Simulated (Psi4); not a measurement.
# C2H7NSi (SMILES NC1C[SiH2]1): wB97X-V/def2-SVP

What is the vertical ionisation energy of C2H7NSi at wB97X-V/def2-SVP? 

The results are computed with Psi4 1.11.

1 further run of the same task is left out (set aside as unsound or not needed).

## (1) The system as given

C2H7NSi: 11 atoms, total charge 0, spin state singlet. SMILES: `NC1C[SiH2]1`. The coordinates come from a PBE0-D4/def2-TZVP relaxation. This is one conformer, not always the lowest.

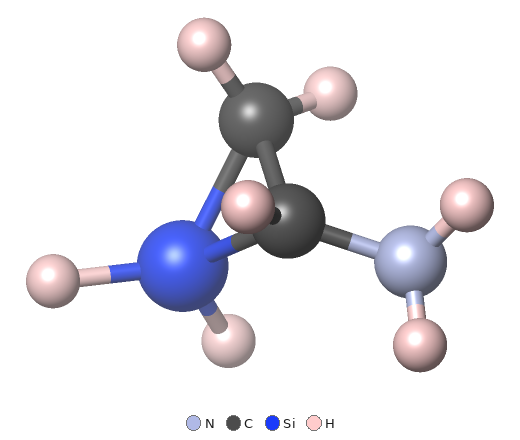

Viewed from a chosen angle; nitrogen light blue, carbon dark grey, silicon blue, hydrogen pink.

## (2) The energy at wB97X-V/def2-SVP

calc.in reads:

```
memory 1600 MB

molecule m {
  N
  C 1 R2
  C 2 R3 1 A3
  Si 3 R4 2 A4 1 D4
  H 1 R5 2 A5 3 D5
  H 1 R6 5 A6 2 D6
  H 2 R7 1 A7 5 D7
  H 3 R8 2 A8 7 D8
  H 3 R9 8 A9 2 D9
  H 4 R10 3 A10 8 D10
  H 4 R11 10 A11 3 D11

  R2 = 1.437183
  R3 = 1.539285
  A3 = 114.54482
  R4 = 1.848428
  A4 = 65.93584
  D4 = 111.34012
  R5 = 1.010817
  A5 = 111.56164
  D5 = -159.13597
  R6 = 1.014099
  A6 = 108.14905
  D6 = 122.73036
  R7 = 1.093626
  A7 = 118.0088
  D7 = 63.97705
  R8 = 1.084913
  A8 = 116.98969
  D8 = 3.72715
  R9 = 1.08561
  A9 = 113.7689
  D9 = -136.592
  R10 = 1.478912
  A10 = 119.19528
  D10 = -3.60828
  R11 = 1.476208
  A11 = 115.33673
  D11 = -152.00884
  symmetry c1
  no_reorient
  no_com
}

set basis def2-SVP
set puream true
set e_convergence 1e-09
set d_convergence 1e-08
set scf_type pk
set dft_radial_points 99
set dft_spherical_points 590

e = energy('wb97x-v')
```

The run is started by

```
$ psi4 -n 1 calc.in calc.out
```

calc.out:

```text
[...]
  Running in c1 symmetry.
[...]
  Nuclear repulsion =  165.787941045001190
[...]
  Multiplicity = 1
[...]
  Nalpha       = 20
  Nbeta        = 20
[...]
    Number of basis functions: 95
[...]
   @RKS iter   1:  -424.13177277602409   -1.92281e-01   6.54250e-03 ADIIS/DIIS
[...]
   @RKS iter  12:  -424.33701498772621   -6.02540e-12   4.46770e-09 DIIS
[...]
    Orbital Energies [Eh]
    ---------------------
    Doubly Occupied:
       1A    -66.114972     2A    -14.398272     3A    -10.298671
       4A    -10.268126     5A     -5.379902     6A     -3.733749
       7A     -3.732802     8A     -3.732475     9A     -1.004240
      10A     -0.872279    11A     -0.689697    12A     -0.631457
      13A     -0.592259    14A     -0.580456    15A     -0.528323
      16A     -0.485466    17A     -0.445732    18A     -0.392229
      19A     -0.362489    20A     -0.314118
[...]
  @RKS Final Energy:  -424.33701498772621
   => Energetics <=
    Nuclear Repulsion Energy =            165.7879410450011903
    One-Electron Energy =                -911.3778598516292959
    Two-Electron Energy =                 350.5802598568197368
    DFT Exchange-Correlation Energy =     -29.4857436093641176
    Empirical Dispersion Energy =           0.0000000000000000
    VV10 Nonlocal Energy =                  0.1583875714463491
    Total Energy =                       -424.3370149877262065
[...]
 Multipole Moments:
 ------------------------------------------------------------------------------------
     Multipole            Electronic (a.u.)      Nuclear  (a.u.)        Total (a.u.)
 ------------------------------------------------------------------------------------
 L = 1.  Multiply by 2.5417464519 to convert [e a0] to [Debye]
 Dipole X            :          1.3440850           -1.6430585           -0.2989736
 Dipole Y            :          0.2844556            0.0861868            0.3706424
 Dipole Z            :          0.5638949           -0.5886305           -0.0247356
 Magnitude           :                                                    0.4768363
[...]
```

It took 2.3 min on 1 thread of AMD EPYC 9R45 (Zen 5), shared host; peak memory 0.96 GiB.

## (3) The doublet cation, same level

run.py reads:

```python
import psi4

psi4.set_memory('1600 MB')
psi4.set_num_threads(1)
psi4.core.set_output_file('psi4.out', False)

molecule = psi4.geometry("""
1 2
N     -1.337200     0.826100    -0.314200
C      0.048100     0.587400    -0.015100
C      0.296100    -0.519700     1.025200
Si     0.845000    -0.955900    -0.685100
H     -1.450400     1.288300    -1.206000
H     -1.774000     1.401500     0.397500
H      0.701400     1.454200     0.118600
H      1.025100    -0.311700     1.801300
H     -0.607900    -0.997000     1.390600
H      2.288700    -0.939900    -1.005500
H      0.030300    -1.890100    -1.486800
symmetry c1
no_reorient
no_com
""")

options = {'reference': 'uks', 'puream': True, 'e_convergence': 1e-09, 'd_convergence': 1e-08, 'scf_type': 'pk', 'dft_radial_points': 99, 'dft_spherical_points': 590, 'maxiter': 100}
psi4.set_options(options)

energy_value = psi4.energy("wb97x-v/def2-SVP")
print(f'total energy {energy_value:.8f} hartree = {energy_value * 27.211386:.5f} eV')
```

The run is started by

```
$ python run.py
```

psi4.out:

```text
[...]
  Running in c1 symmetry.
[...]
  Nuclear repulsion =  165.787933406539224
[...]
  Multiplicity = 2
[...]
  Nalpha       = 20
  Nbeta        = 19
[...]
    Number of basis functions: 95
[...]
   @UKS iter   1:  -423.91982503957712    1.96667e-02   4.58520e-03 DIIS/ADIIS
[...]
   @UKS iter  18:  -424.02449408588660   -4.20641e-12   5.30781e-09 DIIS
[...]
   @S^2 Observed:                7.536873969E-01
[...]
    Orbital Energies [Eh]
    ---------------------
    Alpha Occupied:
       1A    -66.364223     2A    -14.669765     3A    -10.554146
       4A    -10.502466     5A     -5.627902     6A     -3.985269
       7A     -3.980435     8A     -3.978071     9A     -1.261255
      10A     -1.120748    11A     -0.932499    12A     -0.869336
      13A     -0.839408    14A     -0.822579    15A     -0.759878
      16A     -0.716391    17A     -0.653492    18A     -0.639948
      19A     -0.620392    20A     -0.576873
    Alpha Virtual:
      21A     -0.108201    22A     -0.064055    23A     -0.050694
      24A     -0.032618    25A     -0.006723    26A      0.018424
[...]
  @UKS Final Energy:  -424.02449408588660
   => Energetics <=
    Nuclear Repulsion Energy =            165.7879334065392243
    One-Electron Energy =                -901.7669075801383087
    Two-Electron Energy =                 341.1237673801826418
    DFT Exchange-Correlation Energy =     -29.3252051427602396
    Empirical Dispersion Energy =           0.0000000000000000
    VV10 Nonlocal Energy =                  0.1559178502901189
    Total Energy =                       -424.0244940858866016
[...]
 Multipole Moments:
 ------------------------------------------------------------------------------------
     Multipole            Electronic (a.u.)      Nuclear  (a.u.)        Total (a.u.)
 ------------------------------------------------------------------------------------
 L = 1.  Multiply by 2.5417464519 to convert [e a0] to [Debye]
 Dipole X            :         -8.7970809            8.9724196            0.1753387
 Dipole Y            :         13.8649878          -13.5841073            0.2808805
 Dipole Z            :         10.4858016          -10.8101783           -0.3243767
 Magnitude           :                                                    0.4635276
[...]
```

Standard output:

```text
total energy -424.02449409 hartree = -11538.29418 eV
```

It took 3.7 min on 1 thread of AMD EPYC 9R45 (Zen 5), shared host; peak memory 0.96 GiB.

## (4) Results

At wB97X-V/def2-SVP:

| quantity | value |
| --- | --- |
| singlet C2H7NSi: total energy | -424.33701 Eh |
| singlet C2H7NSi: dipole moment | 1.21 D |
| singlet C2H7NSi: HOMO energy | -8.55 eV |
| singlet C2H7NSi: LUMO energy | 2.92 eV |
| singlet C2H7NSi: HOMO–LUMO gap | 11.47 eV |
| doublet cation: total energy | -424.02449 Eh |
| doublet cation: HOMO energy (highest over α and β) | -15.66 eV |
| doublet cation: LUMO energy (lowest over α and β) | -8.48 eV |
| doublet cation: ⟨S²⟩ | 0.754 |
| vertical ionisation energy (to the doublet cation) | 8.504 eV |

**Reading.** The vertical ionisation energy comes to 8.50 eV (821 kJ/mol). The negative HOMO energy of the first species, 8.55 eV, lies 0.04 eV above that difference.
